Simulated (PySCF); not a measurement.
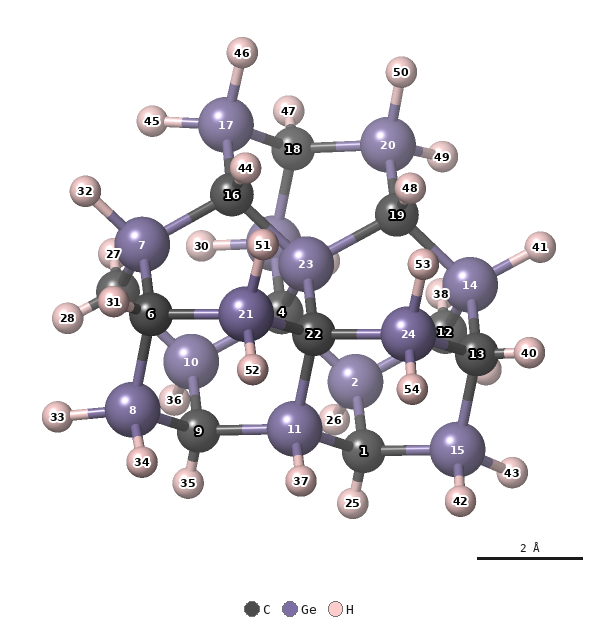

**Figure 1.** The input geometry (ball-and-stick view, seen at a tilt; atoms are numbered from 1 in the order of the input). Sticks mark near contacts. Bond lengths as drawn: C–Ge 1.96 to 2.00 Å, C–H 1.09 Å and Ge–H 1.51 to 1.53 Å.

**Run report: C11H30Ge13, NMR shielding calculation**

System: C11H30Ge13.
Method: GIAO KT3/pcSseg-1 NMR shielding, non-relativistic, gas phase (PySCF 2.14.0).

The geometry comes from this level: GFN2-xTB. Figures and captions count atoms from 1; the log counts them from 0 in places.

## The program's output
```
start: PBE on a coarse grid of 204071 points
cycle   1  E = -27429.6375124891  dE = -4.972e+00  |g| = 4.004e+00  |ddm| = 8.974e+00
cycle   2  E = -27427.2952608025  dE =  2.342e+00  |g| = 5.350e+00  |ddm| = 6.275e+00
cycle   3  E = -27430.6650176927  dE = -3.370e+00  |g| = 1.035e+00  |ddm| = 5.113e+00
cycle   4  E = -27430.9210431523  dE = -2.560e-01  |g| = 4.247e-01  |ddm| = 1.822e+00
cycle   5  E = -27430.9570079588  dE = -3.596e-02  |g| = 1.629e-01  |ddm| = 7.857e-01
cycle   6  E = -27430.9637066489  dE = -6.699e-03  |g| = 4.655e-02  |ddm| = 2.717e-01
cycle   7  E = -27430.9642217542  dE = -5.151e-04  |g| = 1.525e-02  |ddm| = 7.304e-02
cycle   8  E = -27430.9642748132  dE = -5.306e-05  |g| = 3.858e-03  |ddm| = 2.110e-02
final grid: 399390 points
cycle   9  E = -27546.6985925600  dE = -9.947e-03  |g| = 1.710e+00  |ddm| = 1.682e+00
cycle  10  E = -27546.5548766251  dE =  1.437e-01  |g| = 2.167e+00  |ddm| = 2.157e+00
cycle  11  E = -27546.8747805859  dE = -3.199e-01  |g| = 1.397e-01  |ddm| = 1.301e+00
cycle  12  E = -27546.8786792656  dE = -3.899e-03  |g| = 6.215e-02  |ddm| = 2.950e-01
cycle  13  E = -27546.8795783086  dE = -8.990e-04  |g| = 2.738e-02  |ddm| = 1.273e-01
cycle  14  E = -27546.8797720740  dE = -1.938e-04  |g| = 3.713e-03  |ddm| = 3.729e-02
cycle  15  E = -27546.8797789259  dE = -6.852e-06  |g| = 1.402e-03  |ddm| = 8.011e-03
cycle  16  E = -27546.8797756520  dE =  3.274e-06  |g| = 3.187e-04  |ddm| = 1.843e-03
cycle  17  E = -27546.8797777644  dE = -2.112e-06  |g| = 2.016e-04  |ddm| = 7.288e-04
cycle  18  E = -27546.8797786075  dE = -8.430e-07  |g| = 4.052e-05  |ddm| = 3.009e-04
converged SCF energy = -27546.8797786075

GIAO shielding tensors (ppm)
atom      isotropic    diamagn.    paramagn.     s11        s22        s33       span
  0 C      181.660     257.525     -75.865    176.394    179.092    189.492     13.098
  1 Ge    1361.805    2757.554   -1395.749   1287.466   1381.173   1416.776    129.310
  2 C      189.285     257.937     -68.653    181.613    186.784    199.457     17.844
  3 C      190.636     262.656     -72.019    185.060    190.553    196.296     11.236
  4 Ge    1431.242    2758.658   -1327.416   1360.660   1403.857   1529.209    168.549
  5 C      187.684     260.366     -72.682    174.249    184.089    204.715     30.466
  6 Ge    1363.228    2757.235   -1394.007   1281.299   1396.324   1412.062    130.763
  7 Ge    1446.058    2757.090   -1311.032   1386.877   1416.263   1535.033    148.156
  8 C      181.664     257.516     -75.852    176.424    179.060    189.507     13.083
  9 Ge    1361.757    2757.512   -1395.755   1287.442   1380.990   1416.839    129.397
 10 Ge    1356.722    2757.256   -1400.534   1275.132   1393.563   1401.471    126.339
 11 C      189.279     257.883     -68.604    181.612    186.780    199.445     17.833
 12 C      187.678     260.382     -72.704    174.235    184.089    204.709     30.474
 13 Ge    1363.076    2757.293   -1394.216   1281.142   1396.283   1411.804    130.662
 14 Ge    1446.104    2757.107   -1311.003   1387.121   1416.284   1534.907    147.786
 15 C      183.736     257.896     -74.160    178.189    183.762    189.256     11.067
 16 Ge    1438.488    2757.630   -1319.142   1369.836   1409.121   1536.508    166.672
 17 C      194.358     265.208     -70.850    184.077    184.971    214.028     29.951
 18 C      183.724     257.885     -74.161    178.183    183.744    189.247     11.064
 19 Ge    1438.522    2757.638   -1319.116   1369.879   1409.081   1536.606    166.727
 20 Ge    1442.398    2757.927   -1315.529   1366.469   1412.284   1548.440    181.971
 21 C      183.103     260.530     -77.427    170.270    188.473    190.566     20.296
 22 Ge    1320.934    2755.364   -1434.430   1289.202   1332.325   1341.276     52.074
 23 Ge    1442.220    2757.907   -1315.687   1366.197   1412.166   1548.297    182.100
 24 H       31.553      33.216      -1.663     25.410     27.278     41.971     16.562
 25 H       26.774      31.893      -5.119     19.686     21.017     39.618     19.932
 26 H       30.935      33.588      -2.653     25.263     29.179     38.362     13.099
 27 H       31.310      31.370      -0.060     25.103     27.238     41.589     16.486
 28 H       27.304      31.392      -4.088     19.723     23.475     38.713     18.990
 29 H       27.305      31.390      -4.086     19.726     23.473     38.714     18.988
 30 H       31.600      31.825      -0.225     25.026     25.997     43.778     18.752
 31 H       26.607      29.970      -3.363     18.371     20.827     40.623     22.252
 32 H       27.098      29.380      -2.282     19.326     21.687     40.280     20.954
 33 H       27.473      29.498      -2.025     20.083     22.239     40.097     20.013
 34 H       31.552      33.223      -1.671     25.406     27.280     41.972     16.566
 35 H       26.771      31.873      -5.102     19.686     21.014     39.614     19.928
 36 H       26.932      33.276      -6.344     19.561     22.627     38.608     19.046
 37 H       30.933      33.580      -2.646     25.262     29.179     38.358     13.096
 38 H       31.313      31.373      -0.060     25.108     27.242     41.590     16.482
 39 H       31.603      31.828      -0.225     25.035     25.996     43.778     18.743
 40 H       26.608      29.969      -3.361     18.374     20.828     40.621     22.247
 41 H       27.473      29.501      -2.028     20.086     22.239     40.095     20.009
 42 H       27.097      29.383      -2.286     19.327     21.685     40.279     20.953
 43 H       31.171      34.373      -3.202     25.025     29.828     38.661     13.636
 44 H       27.334      30.013      -2.679     19.719     23.727     38.557     18.837
 45 H       27.308      29.987      -2.679     20.041     20.993     40.891     20.850
 46 H       32.266      31.984       0.282     25.757     26.136     44.906     19.150
 47 H       31.173      34.373      -3.201     25.029     29.828     38.660     13.631
 48 H       27.333      30.014      -2.681     19.715     23.722     38.561     18.846
 49 H       27.307      29.987      -2.680     20.043     20.993     40.887     20.844
 50 H       27.236      31.034      -3.798     20.989     22.155     38.566     17.577
 51 H       27.679      31.637      -3.958     20.718     22.438     39.882     19.164
 52 H       27.236      31.030      -3.793     20.990     22.149     38.570     17.580
 53 H       27.676      31.630      -3.954     20.719     22.435     39.874     19.155
```

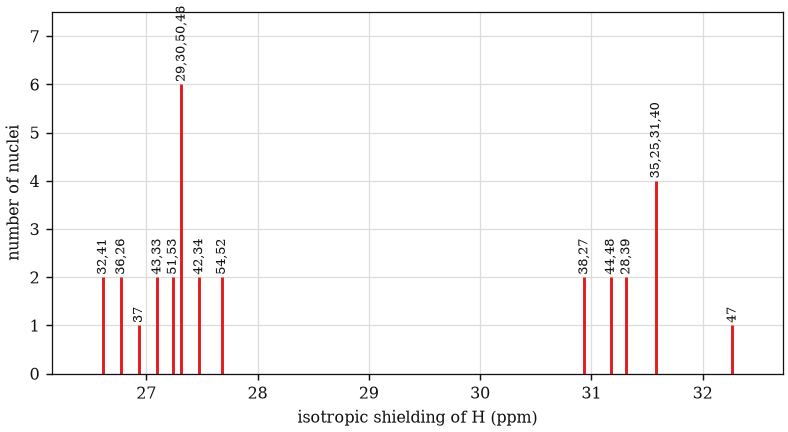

**Figure 2.** Isotropic shieldings of the hydrogen nuclei in this fixed geometry, labelled by atom number; shielding grows to the right, so chemical shift grows to the left. The least shielded is H32 (26.6 ppm), the most shielded H47 (32.3 ppm).

This output came from the following input.

## Input
```
{"job": {"kind": "nmr", "xc": "KT3", "basis": "pcSseg-1", "pop": false}, "charge": 0, "multiplicity": 1}
C     -0.939026    -2.414661     1.661469
Ge    -0.951397    -2.412525    -0.327117
C     -2.561228     2.236286    -1.011422
C     -0.960783    -0.554504    -1.009756
Ge    -0.962067    -0.555370    -2.983937
C     -0.947226     3.150473     1.661609
Ge    -0.959873     3.167024    -0.329351
Ge    -2.530654     2.226253     2.370120
C     -2.560845     0.395263     1.661752
Ge    -2.565119     0.382966    -0.326916
Ge    -0.954430    -0.550492     2.319642
C      0.655549    -3.335584    -1.012066
C      2.253713    -2.395932     1.661099
Ge     2.262208    -2.414519    -0.329645
Ge     0.661509    -3.304910     2.369337
C      0.639878     2.241801    -1.031024
Ge     0.672125     2.226647    -3.003199
C      0.639633     0.369144    -3.656310
C      2.261370    -0.566425    -1.030941
Ge     2.265022    -0.530411    -3.003115
Ge     0.636483     2.209839     2.358873
C      0.654696     0.378199     1.657290
Ge     0.655247     0.378449    -0.339218
Ge     2.231368    -0.554154     2.358930
H     -1.830562    -2.924102     2.025244
H     -2.225764    -3.098945    -0.826737
H     -2.560362     2.238182    -2.100208
H     -3.458817     2.749351    -0.669676
H     -1.007136    -1.975944    -3.516170
H     -2.214523     0.116296    -3.516476
H     -0.938077     4.176810     2.025481
H     -0.952185     4.612969    -0.826926
H     -3.802631     2.964553     1.997193
H     -2.476817     2.183751     3.882339
H     -3.447811    -0.121679     2.025983
H     -3.797390    -0.376990    -0.826463
H     -0.922357    -0.532592     3.849671
H      0.657526    -3.335197    -2.100851
H      0.650977    -4.369482    -0.670558
H      3.146994    -2.901161     2.025204
H      3.518209    -3.131138    -0.827177
H      0.652211    -3.237179     3.881653
H      0.665211    -4.775425     1.995632
H      1.529682     2.752393    -0.661249
H     -0.499532     3.002606    -3.571089
H      1.923134     2.916043    -3.502172
H      0.626979     0.361580    -4.745863
H      3.148240    -0.051257    -0.660458
H      2.352938    -1.932789    -3.571279
H      3.487126     0.209632    -3.501269
H      1.921300     2.927278     1.981124
H      0.599470     2.157053     3.870172
H      3.495588     0.198959     1.981811
H      2.166664    -0.560964     3.870414
```

The first line tells a small driver script what to run in PySCF; the rest is the geometry in Å.

Launched with:
```bash
OMP_NUM_THREADS=4 python <driver script> task.json out
```

## Results in brief

```tsv
quantity	value
outcome	converged
total energy	−27546.879779 hartree
HOMO	−5.95 eV
LUMO	−0.74 eV
dipole moment	0.43 D
isotropic shielding, C	181.7 to 194.4 ppm
isotropic shielding, Ge	1320.9 to 1446.1 ppm
isotropic shielding, H	26.6 to 32.3 ppm
hardware	4 CPU threads, shared host
wall time	1.9 min (CPU time 6.6 min)
peak memory	3 GiB
```

## Notes

Spin–orbit coupling is left out, which matters for the heavy atoms.

Hardware used: 4 threads of Arm Neoverse N1. The machine was shared with other jobs.
